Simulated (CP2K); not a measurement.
# GFN2-xTB run of C2H2BNS (SMILES N=C1BC1=S)

What is the energy change on altering one bond length of C2H2BNS at GFN2-xTB? 

The calculation is run with CP2K 2026.2.

4 further runs of the same task are left out: 2 that didn't finish, 2 set aside as unsound or not needed.

**1. The molecule**

C2H2BNS has 7 atoms, charge 0, and is taken as a singlet. As SMILES, `N=C1BC1=S`. The shape is that of a GFN2-xTB optimisation.

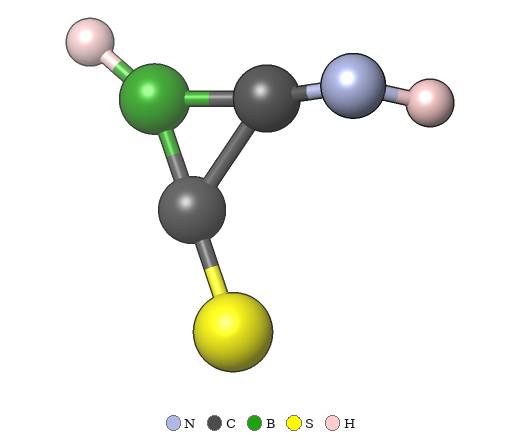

The structure, seen from a chosen angle (nitrogen light blue, carbon dark grey, boron green, sulfur yellow, hydrogen pink).

**2. Energy and forces at GFN2-xTB**

molecule.xyz reads:

```xyz
7

N     -0.739030     0.451110     1.396190
C     -0.058650    -0.119470     0.560460
B      0.967390    -0.773500    -0.248010
C      0.312360     0.238670    -1.036490
S     -0.393620     1.374140    -1.892040
H     -1.739430     0.525100     1.474010
H      1.650970    -1.696050    -0.254120
```

cp2k_ase.py reads:

```python
import numpy as np
from ase.io import read
from ase.calculators.cp2k import CP2K

atoms = read("molecule.xyz")
atoms.set_cell([15.4, 15.1, 15.4])
atoms.center()
inp = """
&FORCE_EVAL
   METHOD QUICKSTEP
   &DFT
      &QS
         METHOD XTB
         EPS_DEFAULT 1.0E-10
         &XTB
            GFN_TYPE TBLITE
            &TBLITE
               METHOD GFN2
            &END TBLITE
            CHECK_ATOMIC_CHARGES F
         &END XTB
      &END QS
      &POISSON
         PERIODIC NONE
         POISSON_SOLVER ANALYTIC
      &END POISSON
      &SCF
         SCF_GUESS ATOMIC
         EPS_SCF 1.0E-07
         MAX_SCF 150
         ADDED_MOS 4
         &DIAGONALIZATION
            ALGORITHM STANDARD
         &END DIAGONALIZATION
         &MIXING
            METHOD DIRECT_P_MIXING
            ALPHA 0.4
         &END MIXING
         &SMEAR ON
            METHOD FERMI_DIRAC
            ELECTRONIC_TEMPERATURE [K] 300
         &END SMEAR
      &END SCF
      &PRINT
         &MOMENTS
            PERIODIC F
            REFERENCE COM
            MAX_MOMENT 1
         &END MOMENTS
         &MO ON
            ENERGIES T
            OCCUPATION_NUMBERS T
            NDIGITS 6
            &EACH
               QS_SCF 0
            &END EACH
            ADD_LAST NUMERIC
         &END MO
         &HIRSHFELD OFF
         &END HIRSHFELD
      &END PRINT
   &END DFT
   &SUBSYS
   &END SUBSYS
&END FORCE_EVAL
"""
calc = CP2K(command="cp2k.psmp -s", label="job", inp=inp, basis_set=None, basis_set_file=None, potential_file=None, pseudo_potential=None, xc=None, cutoff=None, max_scf=None, charge=None, uks=False,
            force_eval_method=None, print_level="LOW", poisson_solver=None, stress_tensor=False)
atoms.calc = calc
e = atoms.get_potential_energy()
f = atoms.get_forces()
print(f"energy = {e:.6f} eV")
print("forces (eV/angstrom):")
for s, v in zip(atoms.get_chemical_symbols(), f):
    print(f"{s:2s} {v[0]:10.5f} {v[1]:10.5f} {v[2]:10.5f}")
```

On the command line:

```sh
$ OMP_NUM_THREADS=1 python cp2k_ase.py
```

The log of the run:

```text
energy = -342.487964 eV
forces (eV/angstrom):
N    -0.01378    0.00905    0.01342
C     0.00617    0.00283   -0.01518
B     0.00260   -0.00346    0.00383
C    -0.00041    0.00021    0.00475
S     0.00146   -0.00609    0.00423
H     0.00893   -0.00530   -0.00573
H    -0.00496    0.00276   -0.00533
```

job.out:

```text
CP2K| version string:                                       CP2K version 2026.2
 CP2K| Input file name                                                   job.inp

 GLOBAL| Basis set file name                                           BASIS_SET
 GLOBAL| Potential file name                                           POTENTIAL
 GLOBAL| Coordinate file name                                      __STD_INPUT__
 GLOBAL| Method name                                                        CP2K
 GLOBAL| Project name                                                        job
 GLOBAL| Run type                                                   ENERGY_FORCE
 GLOBAL| FFT library                                                       FFTW3
 GLOBAL| Diagonalization library                                       ScaLAPACK
 GLOBAL| Global print level                                                  LOW
 GLOBAL| Total number of message passing processes                             1
 GLOBAL| Number of threads for this process                                    1
 GLOBAL| CPU model name                                                  UNKNOWN

 GENERATE|  Preliminary Number of Bonds generated:                             0
 GENERATE|  Achieved consistency in connectivity generation.

 *** WARNING in qs_kind_types.F:2330 :: Information provided in the input ***
 *** file regarding BASIS for KIND <N> will be ignored!                   ***

 *** WARNING in qs_kind_types.F:2330 :: Information provided in the input ***
 *** file regarding BASIS for KIND <C> will be ignored!                   ***

 *** WARNING in qs_kind_types.F:2330 :: Information provided in the input ***
 *** file regarding BASIS for KIND <B> will be ignored!                   ***

 *** WARNING in qs_kind_types.F:2330 :: Information provided in the input ***
 *** file regarding BASIS for KIND <S> will be ignored!                   ***

 *** WARNING in qs_kind_types.F:2330 :: Information provided in the input ***
 *** file regarding BASIS for KIND <H> will be ignored!                   ***

                  #####   #####        #     #   #     #       #
                 #     # #     #      #    ##### #     #   # #####  ####
                 #     # #           #       #   ###   #       #   #    #
                 #     #  #####     #        #   #  #  #   #   #   ######
                 #   # #       #   #         #   #   # #   #   #   #
                 #    #  #     #  #          #   #  #  # # #   #    #   #
                  #### #  #####  #           #   ###   ##  #   #     ###

                                   GFN2-xTB
                                 Version 0.0

 TOTAL NUMBERS AND MAXIMUM NUMBERS

  Total number of            - Atomic kinds:                                   5
                             - Atoms:                                          7
                             - Shell sets:                                    13
                             - Shells:                                        13
                             - Primitive Cartesian functions:                 49
                             - Cartesian basis functions:                     28
                             - Spherical basis functions:                     27

  Maximum angular momentum of the orbital basis functions:                     2

 SCF PARAMETERS         Density guess:                                    ATOMIC
                        --------------------------------------------------------
                        max_scf:                                             150
                        max_scf_history:                                       0
                        max_diis:                                              4
                        --------------------------------------------------------
                        eps_scf:                                        1.00E-07
                        eps_scf_history:                                0.00E+00
                        eps_diis:                                       1.00E-01
                        eps_eigval:                                     1.00E-05
                        --------------------------------------------------------
                        level_shift [a.u.]:                             0.000000
                        added MOs                                        15    0
                        --------------------------------------------------------
                        Mixing method:                           DIRECT_P_MIXING
                        --------------------------------------------------------
                        Smear method:                                FERMI_DIRAC
                        Electronic temperature [K]:                        300.0
                        Electronic temperature [a.u.]:                  9.50E-04
                        Accuracy threshold:                             1.00E-10
                        --------------------------------------------------------
                        No outer SCF

 Extrapolation method: initial_guess

 Number of electrons:                                                         24
 Number of occupied orbitals:                                                 13
 Number of molecular orbitals:                                                27

 Number of orbital functions:                                                 27
 Number of independent orbital functions:                                     27

 SCF WAVEFUNCTION OPTIMIZATION

  Step     Update method      Time    Convergence         Total energy    Change
  ------------------------------------------------------------------------------
     1 TBLite/Diag 0.40E+00    0.0     0.71136754       -11.4836536363 -1.15E+01
     2 TBLite/Diag 0.40E+00    0.0     1.01203910       -11.8587270521 -3.75E-01
     3 TBLite/Diag 0.40E+00    0.0     0.43123836       -12.5539471085 -6.95E-01
     4 TBLite/Diag 0.40E+00    0.0     0.12335141       -12.5791797130 -2.52E-02
     5 TBLite/Diag 0.40E+00    0.0     0.02892686       -12.5836381908 -4.46E-03
     6 TBLite/Diag 0.40E+00    0.0     0.03326684       -12.5851529374 -1.51E-03
     7 TBLite/Diag 0.40E+00    0.0     0.01987627       -12.5860051417 -8.52E-04
     8 TBLite/Diag 0.40E+00    0.0     0.01122904       -12.5861954807 -1.90E-04
     9 TBLite/Diag 0.40E+00    0.0     0.00176562       -12.5862001165 -4.64E-06
    10 TBLite/Diag 0.40E+00    0.0     0.00072762       -12.5862014980 -1.38E-06
    11 TBLite/Diag 0.40E+00    0.0     0.00054572       -12.5862015945 -9.64E-08
    12 TBLite/Diag 0.40E+00    0.0     0.00023070       -12.5862016360 -4.16E-08
    13 TBLite/Diag 0.40E+00    0.0     0.00008823       -12.5862016419 -5.86E-09
    14 TBLite/Diag 0.40E+00    0.0     0.00002186       -12.5862016421 -2.15E-10
    15 TBLite/Diag 0.40E+00    0.0     0.00000397       -12.5862016421 -5.45E-11
    16 TBLite/Diag 0.40E+00    0.0     0.00000373       -12.5862016422 -1.48E-11
    17 TBLite/Diag 0.40E+00    0.0     0.00000045       -12.5862016422 -3.53E-13
    18 TBLite/Diag 0.40E+00    0.0     0.00000003       -12.5862016422  5.33E-15

  *** SCF run converged in    18 steps ***

  Core Hamiltonian energy:                                    -12.81593189417052
  Repulsive potential energy:                                   0.19246197526247
  Electrostatic energy:                                         0.04149238946657
  Self-consistent dispersion energy:                           -0.00422621197581
  Non-self consistent dispersion energy:                        0.00000210151516
  Correction for halogen bonding:                               0.00000000000000
  Electronic entropic energy:                                  -0.00000000225345
  Fermi energy:                                                -0.34022812221544

  Total energy:                                               -12.58620164215558
  Total energy (extrapolated to T->0):                        -12.58620164102886

 TB_DIPOLE| Dipole type                                             non-periodic
 TB_DIPOLE| Ref. Point [Bohr]      14.41668872      15.53490435      13.84555186
 TB_DIPOLE| Moment [a.u.]           0.00960629      -0.58466979       0.51263018
 TB_DIPOLE| Moment [Debye]          0.02441674      -1.48608223       1.30297583
 TB_DIPOLE| Derivative [a.u.]       0.00000000       0.00000000       0.00000000

 MO| EIGENVALUES AND OCCUPATION NUMBERS
 MO|
 MO|  Index      Eigenvalue [a.u.]        Eigenvalue [eV]             Occupation
 MO|      1              -0.716497             -19.496862               2.000000
 MO|      2              -0.663988             -18.068028               2.000000
 MO|      3              -0.612705             -16.672554               2.000000
 MO|      4              -0.568938             -15.481604               2.000000
 MO|      5              -0.524562             -14.274067               2.000000
 MO|      6              -0.509882             -13.874607               2.000000
 MO|      7              -0.499126             -13.581912               2.000000
 MO|      8              -0.465471             -12.666123               2.000000
 MO|      9              -0.451081             -12.274531               2.000000
 MO|     10              -0.442041             -12.028535               2.000000
 MO|     11              -0.405379             -11.030926               2.000000
 MO|     12              -0.356609              -9.703814               2.000000
 MO|     13              -0.323848              -8.812342               0.000000
 MO|     14              -0.253185              -6.889502               0.000000
 MO|     15              -0.162168              -4.412820               0.000000
 MO|     16              -0.141836              -3.859558               0.000000
 MO|     17              -0.088250              -2.401405               0.000000
 MO|     18              -0.002567              -0.069857               0.000000
 MO|     19              -0.001940              -0.052791               0.000000
 MO|     20               0.067191               1.828356               0.000000
 MO|     21               0.084764               2.306553               0.000000
 MO|     22               0.099129               2.697448               0.000000
 MO|     23               0.208391               5.670598               0.000000
 MO|     24               0.291665               7.936606               0.000000
 MO|     25               0.619870              16.867510               0.000000
 MO|     26               0.806783              21.953692               0.000000
 MO|     27               1.102873              30.010707               0.000000
 MO| Sum:                                                              24.000000
 MO| E(Fermi):           -0.340228 a.u.         -9.258078 eV

 ENERGY| Total FORCE_EVAL ( QS ) energy [hartree]            -12.586201642155585

 -------------------------------------------------------------------------------
 -                                                                             -
 -                                T I M I N G                                  -
 -                                                                             -
 -------------------------------------------------------------------------------
 SUBROUTINE                       CALLS  ASD         SELF TIME        TOTAL TIME
                                MAXIMUM       AVERAGE  MAXIMUM  AVERAGE  MAXIMUM
 CP2K                                 1  1.0    0.033    0.033    0.070    0.070
 qs_forces                            1  2.0    0.000    0.000    0.028    0.028
 qs_energies                          1  3.0    0.000    0.000    0.026    0.026
 scf_env_do_scf                       1  4.0    0.000    0.000    0.022    0.022
 scf_env_do_scf_inner_loop           18  5.0    0.002    0.002    0.022    0.022
 qs_scf_new_mos                      18  6.0    0.000    0.000    0.015    0.015
 cp_dbcsr_plus_fm_fm_t               20  7.9    0.000    0.000    0.009    0.009
 calculate_dm_sparse                 19  7.0    0.000    0.000    0.009    0.009
 dbcsr_multiply_generic              20  8.9    0.000    0.000    0.007    0.007
 read_input                           1  2.0    0.003    0.003    0.005    0.005
 make_m2s                            40  9.9    0.000    0.000    0.004    0.004
 rebuild_ks_matrix                   19  6.8    0.000    0.000    0.004    0.004
 build_tblite_ks_matrix              19  7.8    0.003    0.003    0.004    0.004
 copy_dbcsr_to_fm                    37  7.4    0.000    0.000    0.003    0.003
 qs_ks_update_qs_env                 18  6.0    0.000    0.000    0.003    0.003
 -------------------------------------------------------------------------------

 -------------------------------------------------------------------------------
```

Wall time 0.68 s (1 thread of Arm Neoverse V2, shared host).

(Part 1 of 2 ends here.)
